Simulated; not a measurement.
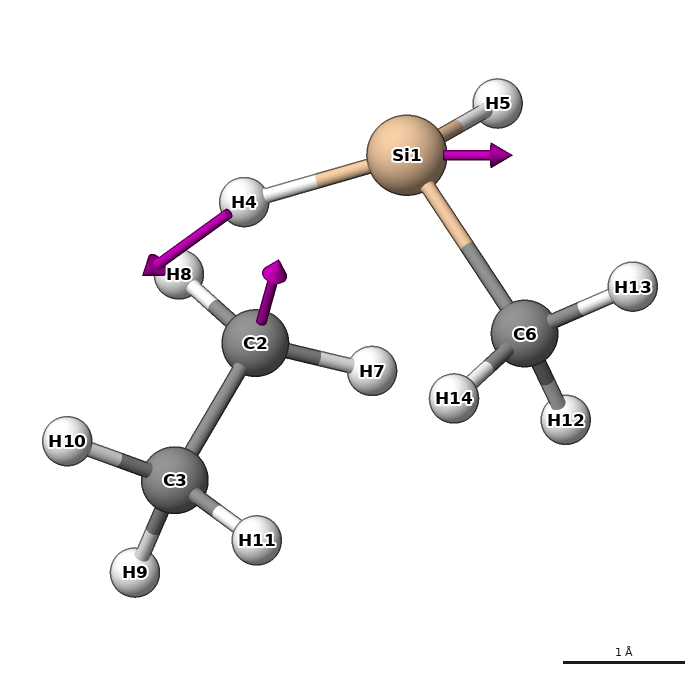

Arrows show the forces on the atoms, 0.6 Å of arrow for 1 eV/Å; forces under a tenth of the largest aren't drawn. Level of theory: PBE0-D4/def2-SVP.

On which atom is the force largest, and how large is it?

Answer. On H4: 1.74 eV/Å.

Along which bond is the force strongest?

Answer. Si1–H4, now 1.479 Å: the forces push its atoms apart, so a first step downhill lengthens it.

List the force components in the frame of the picture (x right, y up, z towards the viewer), in eV/Å.

| atom | Fx | Fy | Fz |
| --- | --- | --- | --- |
| Si1 | 0.96 | 0.00 | 0.10 |
| C2 | 0.24 | 0.87 | 0.85 |
| C3 | 0.00 | −0.02 | −0.02 |
| H4 | −1.20 | −0.87 | −0.92 |
| H5 | 0.01 | 0.01 | −0.02 |
| C6 | 0.00 | 0.00 | 0.01 |
| H7 | 0.00 | −0.01 | 0.00 |
| H8 | −0.01 | 0.00 | 0.01 |
| H9 | 0.00 | 0.00 | 0.01 |
| H10 | −0.01 | 0.01 | −0.01 |
| H11 | 0.01 | 0.01 | 0.00 |
| H12 | 0.00 | −0.01 | 0.00 |
| H13 | 0.00 | 0.01 | −0.01 |
| H14 | −0.01 | 0.00 | 0.00 |

The PBE0-D4/def2-SVP run behind this (14 atoms in its input) took 69 s (wall time) on 4 threads of Arm Neoverse V2. Launch command: `dft run in.yaml --threads 4 --pin off --events-out ev --progress --plain --max-ram 9574MiB`. The host was shared with other jobs. The program was a development build.
